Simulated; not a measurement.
# Pt(100) slab, 5 layers: phonon inputs changed

Which inputs matter for the phonons of Pt(100) slab, 5 layers, and which break the run?

Main program and level: unnamed code; DFT PBEsol, scalar-relativistic, plane waves, PAW; PAW set soft_1.

## (1) Starting point

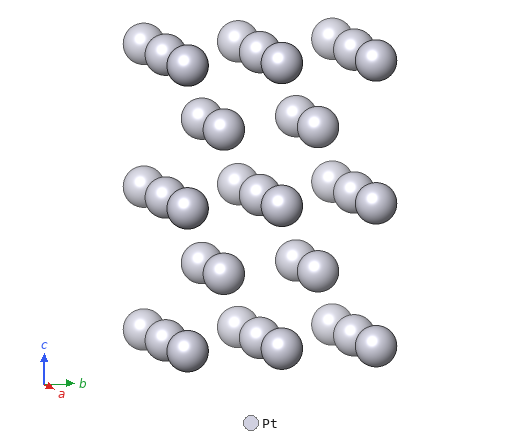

The cell as given, slightly off an axis (platinum light grey). 2×2×1 cells are drawn. Some periodic images of atoms are drawn too.

The cell holds 5 atoms: 5 Pt. Its edges and angles: a = 2.698 Å, b = 2.698 Å, c = 39.480 Å, α = 90.0°, β = 90.0°, γ = 90.0°. It derives from Pt. Vacuum lies along c.

## (2) Zone-centre response

The cell comes from relaxations at this level that are not shown. The zone centre comes first: it holds the modes that light can see, as far as symmetry allows. No field response is asked, since the mesh shows no gap.

The input, input.yaml:

```yaml
crystal:
  lattice:
    - [1.9075355271, 1.9075355271, 0.0]
    - [-1.9075355271, 1.9075355271, 0.0]
    - [0.0, 0.0, 39.480016]
  atoms:
    - { symbol: Pt, position: [0.0, 0.0, 0.1623246474] }
    - { symbol: Pt, position: [0.5, 0.5, 0.2126255959] }
    - { symbol: Pt, position: [0.0, 0.0, 0.2639309974] }
    - { symbol: Pt, position: [0.5, 0.5, 0.3152363989] }
    - { symbol: Pt, position: [0.0, 0.0, 0.3655373474] }
  periodic: [true, true, false]
kpoints:
  mp_grid: { grid: [12, 12, 1] }
hamiltonian:
  xc: pbesol
  pseudopotentials: { kind: paw, paw: { folder: soft_1 }, xc_functional: pbe }
scf:
  occupations: { method: methfessel_paxton, width: 0.2 }
output:
  eigenvalues: true
phonons:
  method: dfpt
```

Command:

```console
dft run input.yaml --threads 4 --pin off --max-ram 16384MiB --backend cpu --events-out ev --progress --plain --runs-dir out
```

Numbers of over 12 decimals in the logs are rounded to 6 here.

Log:

```text
Warning: crystal.symmetry: narrowed to the stabiliser of the run's FFT grids — unitary ops 16 → 8. A phonons.method: dfpt run fills in the rows of the dynamical matrix that it does not solve by its symmetry operations, which is exact only for operations that map its FFT grids onto themselves: filled in by any other, the frequencies could depend on the order in which like atoms are typed, or, by more than the grids' own error, on where the crystal sits among the grids' points. Excluded: 8 operations. The run can therefore solve more perturbations, solve them on more k-points, or both, and cost more. [rest of the remark cut]
Engine: dft, aarch64-unknown-linux-gnu
Pseudopotentials: kind: paw
Pseudopotential: Pt, paw, valence charge 18, recommended cutoff 420 eV (normal), soft_1/Pt.paw
Functional definition: PBEsol
  exchange = pbesol_x
  correlation = pbesol_c
Crystal: 5 atoms, lattice volume = 287.311 Å³
Basis set: ecut = 420 eV, 5727 PW (Γ), exchange–correlation on 40×40×540 points (8 copies of the dense FFT grid, shifted against one another)
Bands: 54, of which v1, the nominal top of the filled ones, is band 45 counted from 1 (44 counted from 0)
Symmetry: 16 space group operations
k-points: 43 of 144 (irreducible under 2 space group operations, time reversal used)
Non-local potential: Pt, projectors of the file, l = 0: 3, l = 1: 2, l = 2: 2, l = 3: 1
PAW form: soft (Blöchl's): semilocal exchange-correlation on the pseudo side does not see the compensation charge
PAW frozen core: Pt, regenerated for the run's functional, and the local potential with it (the file was generated under x = pbe(κ = 0.804, μ = 0.219515), c = pbe(β = 0.066725))
PAW one-centre angular grid: Pt, 590 points (default); XC on 64 Gauss nodes
Initial density: superposition of atomic densities (neutral atoms: chi_scale 0, normalization atom)
Initial wavefunctions: pseudopotential atomic-orbital guess
Functional: x = pbesol(κ = 0.804, μ = 0.123457), c = pbesol(β = 0.046)
SCF iter   1: F=—  HF=-61927.006797 eV  |F-HF|=—  |Δ(HF+E_count)|=         —  Δρ=5.00e-2  dr2=1.10e1  ethr=3.10e-3  ⟨swp⟩=15.9  Hψ=17336  notcnv=0
preconditioner: auto → LDOS  [metal: Δε(μ)=0.003 eV  Ē_g=7.526 eV  σ=0.200 eV  W_gap=0.01  n_scr=28 (ndim 8)  ℏωp=15.5 eV  f_vac=0.703  D(μ)=7.65/eV (n_scr^D=26)  β→1.0]
SCF iter   2: F=—  HF=-61926.743291 eV  |F-HF|=—  |Δ(HF+E_count)|=   2.64e-1  S|Δr|=    0.00e0  Δρ=4.36e-2  dr2=5.71e0  ethr=3.10e-3  ⟨swp⟩=3.8  Hψ=6601  notcnv=0  defer=95
SCF iter   3: F=—  HF=-61924.921574 eV  |F-HF|=—  |Δ(HF+E_count)|=    1.82e0  S|Δr|=    0.00e0  Δρ=7.33e-3  dr2=6.13e-1  ethr=3.10e-3  ⟨swp⟩=3.0  Hψ=5953  notcnv=0  defer=103
SCF iter   4: F=—  HF=-61924.911885 eV  |F-HF|=—  |Δ(HF+E_count)|=   9.69e-3  S|Δr|=    0.00e0  Δρ=3.56e-3  dr2=1.58e-1  ethr=6.81e-4  ⟨swp⟩=2.9  Hψ=5023  notcnv=0  defer=102
SCF iter   5: F=—  HF=-61924.896112 eV  |F-HF|=—  |Δ(HF+E_count)|=   1.58e-2  S|Δr|=    0.00e0  Δρ=1.94e-3  dr2=2.10e-2  ethr=1.76e-4  ⟨swp⟩=3.7  Hψ=4781  notcnv=0  defer=102
SCF iter   6: F=—  HF=-61924.894871 eV  |F-HF|=—  |Δ(HF+E_count)|=   1.24e-3  S|Δr|=    0.00e0  Δρ=5.96e-4  dr2=8.28e-4  ethr=2.34e-5  ⟨swp⟩=3.7  Hψ=5293  notcnv=0  defer=102
SCF iter   7: F=—  HF=-61924.894692 eV  |F-HF|=—  |Δ(HF+E_count)|=   1.79e-4  S|Δr|=    0.00e0  Δρ=2.55e-4  dr2=8.38e-5  ethr=9.20e-7  ⟨swp⟩=3.6  Hψ=5088  notcnv=0  defer=102
SCF iter   8: F=—  HF=-61924.894704 eV  |F-HF|=—  |Δ(HF+E_count)|=   1.16e-5  S|Δr|=    0.00e0  Δρ=1.35e-4  dr2=3.76e-5  ethr=9.31e-8  ⟨swp⟩=3.2  Hψ=5302  notcnv=0  defer=102
SCF iter   9: F=—  HF=-61924.894698 eV  |F-HF|=—  |Δ(HF+E_count)|=   5.75e-6  S|Δr|=    0.00e0  Δρ=6.45e-5  dr2=8.04e-6  ethr=4.18e-8  ⟨swp⟩=3.5  Hψ=4958  notcnv=0  defer=102
SCF iter  10: F=—  HF=-61924.894573 eV  |F-HF|=—  |Δ(HF+E_count)|=   1.26e-4  S|Δr|=    0.00e0  Δρ=1.40e-5  dr2=1.18e-6  ethr=8.94e-9  ⟨swp⟩=3.4  Hψ=5491  notcnv=0  defer=102
SCF iter  11: F=—  HF=-61924.894573 eV  |F-HF|=—  |Δ(HF+E_count)|=   1.07e-8  S|Δr|=    0.00e0  Δρ=5.28e-6  dr2=1.71e-7  ethr=1.31e-9  ⟨swp⟩=2.9  Hψ=4600  notcnv=0  defer=102
SCF iter  12: F=—  HF=-61924.894573 eV  |F-HF|=—  |Δ(HF+E_count)|=   1.71e-7  S|Δr|=    0.00e0  Δρ=2.08e-6  dr2=3.24e-8  ethr=1.90e-10  ⟨swp⟩=3.0  Hψ=4478  notcnv=0  defer=102
SCF iter  13: F=—  HF=-61924.894573 eV  |F-HF|=—  |Δ(HF+E_count)|=   3.30e-8  S|Δr|=    0.00e0  Δρ=6.14e-7  dr2=2.85e-9  ethr=3.60e-11  ⟨swp⟩=3.7  Hψ=4425  notcnv=0  defer=102
SCF iter  14: F=—  HF=-61924.894573 eV  |F-HF|=—  |Δ(HF+E_count)|=   4.92e-9  S|Δr|=    0.00e0  Δρ=1.65e-7  dr2=6.44e-11  ethr=3.17e-12  ⟨swp⟩=3.5  Hψ=5480  notcnv=0  defer=102
SCF iter  15: F=—  HF=-61924.894573 eV  |F-HF|=—  |Δ(HF+E_count)|=  8.08e-10  S|Δr|=    0.00e0  Δρ=5.43e-8  dr2=1.34e-11  ethr=1.00e-12  ⟨swp⟩=29.5  Hψ=21209  notcnv=0
SCF iter  16: F=-61924.894573 eV  HF=-61924.894573 eV  |F-HF|=4.73e-10  |Δ(HF+E_count)|=  8.73e-11  S|Δr|=    0.00e0  Δρ=2.02e-8  dr2=4.48e-12  ethr=1.00e-12  ⟨swp⟩=9.9  Hψ=13289  notcnv=0
SCF 1 converged in 16 iterations: F = -61924.894573 eV  dr2 = 4.48e-12
  greatest PAW one-centre occupation: 1.000 electrons in one spin orbital (limit 2), on the Pt atom at site 2 (counted from 0), in its partial waves of l = 0
DFPT response loops at Γ: preconditioner auto → none (partly filled bands, converged f_vac=0.703); β = 0.50; Broyden in place of MSR1
SCF converged after 16 iterations
Stability not checked: this state was not tested for a lower state beside it, because cold or Methfessel-Paxton smearing, or corrected tetrahedra, fill the levels in a way that the test cannot read (fill_not_monotonic; see scf.lower_state_search)
Free energy (F): -61924.894573 eV
Harris-Foulkes:  -61924.894573 eV  (|F-HF|=4.73e-10)
Internal energy: -61924.890224 eV  (E = F + TS)
E sigma→0 (E₀):  -61924.893486 eV
Entropy (-TS):   -0.004348 eV (-0.870 meV/atom)
Fermi energy:    -5.842709 eV
--- Per-component energies (eV) ---
  E_band       = -3259.083662
  E_kinetic    = 2985.248594
  E_local      = -667743.677786  (includes V_loc(G=0)·N_el)
  E_nonlocal   = 1036.933017
  E_hartree    = 331708.199445
  E_xc         = -1153.516193
  E_vxc        = -1352.362381  (∫ρ·V_xc dr)
  E_paw        = -46730.203332  (= ΣΔE_a)
  E_vpaw       = -1601.628760  (= ΣTr[D̂ρ^β])
  E_aug_tail   = 0.005730  (compensation charges beyond the density's cutoff)
  E_ewald      = 317970.685145
  E_core_change = 1.435156  (= ΣΔE_core)
  E_smearing   = -0.004348  (= −TS)
  E_closure    = -0.000000  (closes the sum)
  Σ components = -61924.894573   (vs F -61924.894573, Δ=0.00e0)
--- Band table (eV; the first three rows and the last of 43) ---
  k-point 0: bands = [... 41 lower, -6.6309, -6.1921, -6.1281, -6.1281, -5.6589, -5.5889, -5.4825, -5.4825, ... 5 higher]
  k-point 1: bands = [... 41 lower, -6.7240, -6.5943, -6.5941, -6.0866, -5.8676, -5.8541, -5.7320, -5.4310, ... 5 higher]
  k-point 2: bands = [... 41 lower, -7.0226, -6.9707, -6.6831, -6.1349, -6.0547, -5.6762, -5.6726, -5.4911, ... 5 higher]
  k-point 42: bands = [... 41 lower, -4.9737, -4.9727, -4.4194, -4.4194, -2.6256, -2.6256, -0.3642, -0.3642, ... 5 higher]
  ° read free of the cell's end (the report's vacuum.weakly_bound_levels)
--- Phonons (Γ-DFPT): 10 representative perturbations + reference, on 43 of 144 k-points (Σ response iterations 55) ---
  ASR residual: 1.830e-4 → 0.000e0 eV/Å²; symmetrization residual: 1.364e-4 eV/Å²
  The last average, over the group as it would stand without the narrowing to the FFT grids, took up to 5.985e-5 eV/Å² of the zone centre's force constants
  ASR residual per site (eV/Å²): 1.71e-4 1.83e-4 1.13e-4 1.81e-4 1.73e-4
  Γ frequencies (cm⁻¹): 0.00 0.00 0.00 27.84 27.84 63.85 63.85 66.09 99.70 99.70 121.46 122.30 122.30 162.50 183.78
  non-analytic LO–TO correction: not included (Born effective charges unavailable; polar crystals: no LO–TO splitting at Γ)
```

Elapsed: 4.7 min, on 4 threads of Arm Neoverse V1, shared host; peak memory 2 GiB; 19 min of CPU time.

Reading the cycles: dr2 is the Hartree energy of the density residual (eV), the measure of convergence; HF is the Harris–Foulkes estimate of the energy, which meets the free energy F at convergence.

This step gave:

```yaml
gap_on_the_k_mesh: 0 eV
sum_rule_residual_before_enforcement: 1.83e-4 eV/Å²
point_group: 4/mmm
area_per_atom: 1.455 Å²
highest_optical_mode_at_the_zone_centre_no_lo_to_term: 183.8 cm⁻¹
lowest_optical_zone_centre_mode: 27.84 cm⁻¹
```

Patterns of degenerate modes are one choice out of their space. Modes at Γ:

```tsv
mode	frequency (cm⁻¹)	symmetry
1	0.0	acoustic
2	0.0	acoustic
3	0.0	acoustic
4	27.8	Eg
5	27.8	Eg
6	63.9	Eu
7	63.9	Eu
8	66.1	A1g
9	99.7	Eg
10	99.7	Eg
11	121.5	A2u
12	122.3	Eu
13	122.3	Eu
14	162.5	A1g
15	183.8	A2u
```

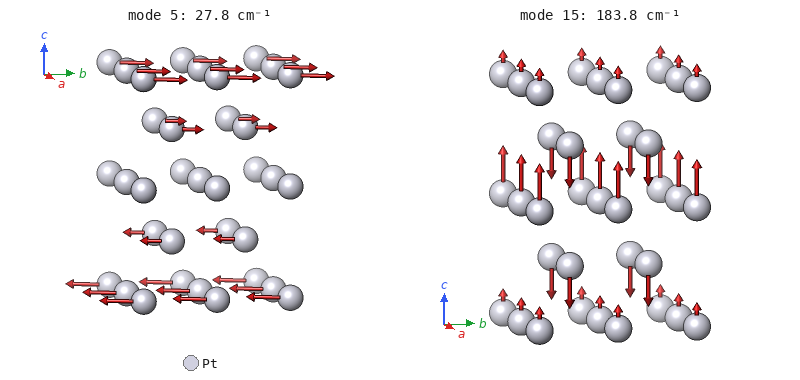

Displacement patterns of modes 5 and 15 at Γ; arrows are exaggerated. 2×2×1 cells are drawn. Some periodic images of atoms are drawn too.

Before it was imposed, the acoustic sum rule was missed by 1.8e-4 eV/Å². Small misses are needed for a sound result but don't prove that mesh and cutoff are converged. The lowest optical mode is real, 27.8 cm⁻¹.

## (3) Response at finite wavevector

Stability and thermal properties need the whole zone. Linear response on a 2×2×1 q mesh gives force constants as far as a supercell of that size would.

input.yaml: that of step 2 with these lines changed.

```diff
@@ -23 +23,6 @@
   method: dfpt
+  qmesh: [2, 2, 1]
+  temperatures: { t_max: 1000, t_step: 50 }
+  qpath:
+    path: [[0.0, 0.0, 0.0], [0.0, 0.5, 0.0], [0.5, 0.5, 0.0], [0.0, 0.0, 0.0]]
+    npoints: 10
```

Log:

```text
[...]
Crystal: 5 atoms, lattice volume = 287.311 Å³
Basis set: ecut = 420 eV, 5727 PW (Γ), exchange–correlation on 40×40×540 points (8 copies of the dense FFT grid, shifted against one another)
Bands: 54, of which v1, the nominal top of the filled ones, is band 45 counted from 1 (44 counted from 0)
Symmetry: 16 space group operations
k-points: 28 of 144 (irreducible under 8 space group operations)
[...]
SCF iter   1: F=—  HF=-61927.005006 eV  |F-HF|=—  |Δ(HF+E_count)|=         —  Δρ=5.00e-2  dr2=1.10e1  ethr=3.10e-3  ⟨swp⟩=16.2  Hψ=11386  notcnv=0
[...]
SCF iter  16: F=-61924.894573 eV  HF=-61924.894573 eV  |F-HF|=1.31e-10  |Δ(HF+E_count)|=  4.22e-10  S|Δr|=    0.00e0  Δρ=1.34e-8  dr2=1.44e-12  ethr=1.00e-12  ⟨swp⟩=28.4  Hψ=13215  notcnv=0
SCF 1 converged in 16 iterations: F = -61924.894573 eV  dr2 = 1.44e-12
[...]
phonons: the bands overlap, so this run is a metal and interpolates without the dipole-dipole term. If the crystal is really an insulator or semiconductor, its LO-TO splitting is missing
NSCF: frozen V_eff on 28 k-points
[...]
DFPT response loops at q = (0, 0, 0) (fractional): preconditioner auto → none (partly filled bands, converged f_vac=0.703); β = 0.50; Broyden in place of MSR1
[...]
SCF converged after 16 iterations
[...]
Free energy (F): -61924.894573 eV
[...]
Internal energy: -61924.890224 eV  (E = F + TS)
E sigma→0 (E₀):  -61924.893486 eV
Entropy (-TS):   -0.004348 eV (-0.870 meV/atom)
Fermi energy:    -5.842709 eV
[...]
--- Band table (eV; the first three rows and the last of 28) ---
  k-point 0: bands = [... 41 lower, -6.6309, -6.1921, -6.1281, -6.1281, -5.6589, -5.5889, -5.4825, -5.4825, ... 5 higher]
  k-point 1: bands = [... 41 lower, -6.7240, -6.5943, -6.5941, -6.0866, -5.8676, -5.8541, -5.7320, -5.4310, ... 5 higher]
  k-point 2: bands = [... 41 lower, -7.0226, -6.9707, -6.6831, -6.1349, -6.0547, -5.6762, -5.6726, -5.4911, ... 5 higher]
  k-point 27: bands = [... 41 lower, -4.9737, -4.9727, -4.4194, -4.4194, -2.6256, -2.6256, -0.3642, -0.3642, ... 5 higher]
  ° read free of the cell's end (the report's vacuum.weakly_bound_levels)
--- Phonons (Γ-DFPT): 10 representative perturbations + reference (Σ response iterations 50) ---
  ASR residual: 9.410e-5 → 0.000e0 eV/Å²; symmetrization residual: 1.072e-4 eV/Å²
[...]
ASR residual per site (eV/Å²): 1.41e-5 6.67e-5 1.51e-5 9.41e-5 2.25e-5
[...]
--- Phonons (arbitrary-q DFPT): 3 irreducible q on the 2×2×1 mesh ---
  q = [0.0000, 0.0000, 0.0000] (star 1, of the zone-centre solve; hermiticity 1.53e-5, symmetrization 5.35e-13, taken by the last average 9.04e-7): -0.00 -0.00 0.00 27.84 27.84 63.86 63.86 66.09 99.70 99.70 121.46 122.30 122.30 162.50 183.78
  q = [0.0000, -0.5000, 0.0000] (star 2, 10 solved perturbations in 615 linear systems a pass and spin channel, the states on 74 of 144 k-point pairs; hermiticity 9.32e-6, symmetrization 5.91e-9, taken by the last average 9.20e-7): 56.83 65.70 86.10 86.69 90.33 91.51 96.02 96.84 98.67 108.93 158.02 163.15 197.38 202.03 205.60
[...]
sum rule: each row above includes the acoustic sum rule's correction from the zone centre's row sums; it moved no ω² by more than (0.36 cm⁻¹)²
  mesh force constants: q→R imaginary residual 7.68e-18; ASR residual 9.410e-5 → 0.000e0 eV/Å²; symmetrization residual 3.553e-15 eV/Å²
  interpolated dispersion: 31 rows × 15 modes
  density of states and harmonic sums: on the 24×24×1 q-mesh, interpolated from the force constants of a 2×2×1 supercell (no non-analytic term)
  largest difference from the sums on the solved wave vectors: F 1.07e-1 eV, S 1.65e-4 and C_V 5.76e-5 eV/K
  zero-point energy: 0.111462 eV/cell   skipped modes (ω ≤ 0): 11, of them read as no rigid motion or as one in doubt: 8 (7.639e-2 modes/cell left out, lowest -17.88 cm⁻¹)   left out of the sums: 5.44e-3 of the cell's modes: C_V's classical limit lies that fraction below 3 k_B per atom; for a crystal, a wire or a layer, F and S can be off by more, and a phonons.interpolated_qmesh denser along its periods is the remedy for the sampling
```

Wall time 14 min (4 threads); peak memory 2.7 GiB; 55 min of CPU time.

This step gave:

| Property | Result |
| --- | --- |
| sum-rule residual before enforcement | 9.41e-5 eV/Å² |
| lowest frequency on the path | -17.42 cm⁻¹ |
| highest frequency on the path or at a solved wavevector | 205.6 cm⁻¹ |
| lowest mode on the q mesh (acoustic modes at Γ apart) | 27.84 cm⁻¹ |

Frequencies (cm⁻¹) solved at each irreducible wavevector; negative means imaginary. Frequencies by wavevector, by row:

```tsv
q in reciprocal lattice units	star	mode 1	mode 2	mode 3	mode 4	mode 13	mode 14	mode 15
0 0 0	1	0	0	0	27.8	122.3	162.5	183.8
0 -0.5 0	2	56.8	65.7	86.1	86.7	197.4	202	205.6
-0.5 -0.5 0	1	66	87.6	116.5	123.5	186.5	202.9	202.9
```

Symmetry leaves 3 wavevectors to solve. The lowest mode among them, the acoustic zeros apart, lies at Γ and is real, 27.8 cm⁻¹. Between them the interpolated path dips to 17i cm⁻¹.

(Part 1 of 2 ends here.)

[Logs are printed without paths, hosts, clocks, repeated set-up lines and the standing remarks that a program may print on its own settings, such as how far it seeks lower states.]

[Hosts, paths, dates, database ids (printed as entryN), source tags and the programs' standing remarks are cut or masked in the printed files.]
